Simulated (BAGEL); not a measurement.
# BH2Cl (SMILES BCl): HF/STO-3G (density fitting with qzvpp-jkfit)

What is the vertical singlet–triplet gap of BH2Cl at HF/STO-3G (density fitting with qzvpp-jkfit)? 

The calculation is run with BAGEL 1.2.2.

13 further runs of the same task are left out: 13 set aside as unsound or not needed.

## Step 1: Starting point

The species is BH2Cl (4 atoms), meant as a singlet with charge 0. SMILES: `BCl`. Geometry: relaxed at PBE0-D4/def2-TZVP.

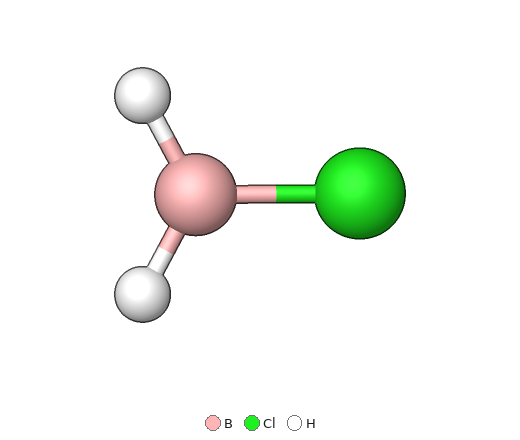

Viewed from a chosen angle; boron pink, chlorine green, hydrogen white.

## Step 2: The energy at HF/STO-3G (density fitting with qzvpp-jkfit)

input.json reads:

```json
{ "bagel" : [

{
  "title" : "molecule",
  "basis" : "sto-3g",
  "df_basis" : "qzvpp-jkfit",
  "angstrom" : true,
  "geometry" : [
    { "atom" : "B", "xyz" : [   -0.116700,    0.021700,   -0.075300 ] },
    { "atom" : "Cl", "xyz" : [    1.365000,   -0.395300,    0.721200 ] },
    { "atom" : "H", "xyz" : [   -1.106200,   -0.559500,    0.240400 ] },
    { "atom" : "H", "xyz" : [   -0.086600,    0.872800,   -0.906600 ] }
  ]
},
{
  "title" : "hf"
},
{
  "title" : "print",
  "file" : "orbitals.molden",
  "orbitals" : true
}

]}
```

Run with:

```
BAGEL_NUM_THREADS=1 BAGEL input.json > input.out
```

The log of the run:

```text
* using 1 threads per process

  ===============================================================
  ===============================================================

  *** Geometry ***

  { "atom" : "B", "xyz" : [     -0.220531,      0.041007,     -0.142296 ] },
  { "atom" : "Cl", "xyz" : [      2.579476,     -0.747009,      1.362870 ] },
  { "atom" : "H", "xyz" : [     -2.090415,     -1.057302,      0.454290 ] },
  { "atom" : "H", "xyz" : [     -0.163650,      1.649353,     -1.713226 ] },

  Number of auxiliary basis functions:      239

  Since a DF basis is specified, we compute 2- and 3-index integrals:
    o Being stored without compression. Storage requirement is 0.000 GB

  Number of basis functions:       16
  Number of electrons      :       24

    * METHOD: MOLECULE                             0.07

  *** RHF ***

  === Nuclear Repulsion ===
    37.7830159821

      * DIIS with orbital gradients will be used.

  === RHF iteration (sto-3g) ===
      0       -480.08146779          0.01988176           0.00
      1       -480.12705508          0.00384492           0.00
      2       -480.12885880          0.00099975           0.00
      3       -480.12900665          0.00008930           0.00
      4       -480.12900810          0.00002544           0.00
      5       -480.12900823          0.00000349           0.00
      6       -480.12900824          0.00000021           0.00
      7       -480.12900824          0.00000002           0.00
      8       -480.12900824          0.00000000           0.00
    * SCF iteration converged.

    * Permanent dipole moment:
           (    0.504785,    -0.142083,     0.271381) a.u.

    * METHOD: HF                                   0.11

    * METHOD: PRINT                                0.00

  ===============================================================
```

Run time: 0.48 s. Hardware: 1 thread of Intel Xeon Platinum 8488C (Sapphire Rapids), shared host.

## Step 3: The triplet

hf.json reads:

```json
{ "bagel" : [

{
  "title" : "molecule",
  "basis" : "sto-3g",
  "df_basis" : "qzvpp-jkfit",
  "angstrom" : true,
  "geometry" : [
    { "atom" : "B", "xyz" : [      -0.116700,       0.021700,      -0.075300 ] },
    { "atom" : "Cl", "xyz" : [       1.365000,      -0.395300,       0.721200 ] },
    { "atom" : "H", "xyz" : [      -1.106200,      -0.559500,       0.240400 ] },
    { "atom" : "H", "xyz" : [      -0.086600,       0.872800,      -0.906600 ] }
  ]
},

{
  "title" : "uhf",
  "nopen" : 2
},

{
  "title" : "print",
  "file" : "orbitals.molden",
  "orbitals" : true
}

]}
```

Run with:

```
BAGEL_NUM_THREADS=1 BAGEL hf.json > hf.out
```

The log of the run:

```text
* using 1 threads per process

  ===============================================================
  ===============================================================

  *** Geometry ***

  { "atom" : "B", "xyz" : [     -0.220531,      0.041007,     -0.142296 ] },
  { "atom" : "Cl", "xyz" : [      2.579476,     -0.747009,      1.362870 ] },
  { "atom" : "H", "xyz" : [     -2.090415,     -1.057302,      0.454290 ] },
  { "atom" : "H", "xyz" : [     -0.163650,      1.649353,     -1.713226 ] },

  Number of auxiliary basis functions:      239

  Since a DF basis is specified, we compute 2- and 3-index integrals:
    o Being stored without compression. Storage requirement is 0.000 GB

  Number of basis functions:       16
  Number of electrons      :       24

    * METHOD: MOLECULE                             0.07

  *** Open-shell HF ***

  === Nuclear Repulsion ===
    37.7830159821

      * DIIS with orbital gradients will be used.

  === UHF iteration (sto-3g) ===
      0       -479.86981483          0.02381795           0.01
      1       -479.89282311          0.00654075           0.01
      2       -479.89518035          0.00311877           0.01
      3       -479.89639860          0.00246635           0.01
      4       -479.89719419          0.00213453           0.01
      5       -479.89985326          0.00054253           0.01
      6       -479.89993338          0.00037497           0.00
      7       -479.89999026          0.00014425           0.00
      8       -479.89999331          0.00003406           0.00
      9       -479.89999544          0.00001495           0.01
     10       -479.89999549          0.00000154           0.00
     11       -479.89999549          0.00000049           0.00
     12       -479.89999549          0.00000022           0.00
     13       -479.89999549          0.00000013           0.00
     14       -479.89999549          0.00000007           0.00
     15       -479.89999549          0.00000002           0.00
     16       -479.89999549          0.00000001           0.00
     17       -479.89999549          0.00000000           0.00
    * SCF iteration converged.

    * S^2 (UHF) is 2.0034

    * Permanent dipole moment:
           (   -0.469581,     0.132243,    -0.252520) a.u.

    * METHOD: UHF                                  0.17

    * METHOD: PRINT                                0.00

  ===============================================================
```

It took 0.54 s on 1 thread of Intel Xeon Platinum 8488C (Sapphire Rapids), shared host.

## Step 4: Outcome

Level: HF/STO-3G (density fitting with qzvpp-jkfit).

```
                                        quantity          value
                           singlet: total energy  -480.12901 Eh
                          singlet: dipole moment         1.50 D
                            singlet: HOMO energy      -10.58 eV
                            singlet: LUMO energy        5.63 eV
                          singlet: HOMO–LUMO gap       16.21 eV
                           triplet: total energy  -479.90000 Eh
                          triplet: dipole moment         1.40 D
                                   triplet: ⟨S²⟩          2.003
vertical energy of the triplet above the singlet       6.232 eV
```

**Reading.** At this shape the triplet lies 6.23 eV (601 kJ/mol) above the singlet. In a minimal basis such a difference can be off by several eV, whatever the method.
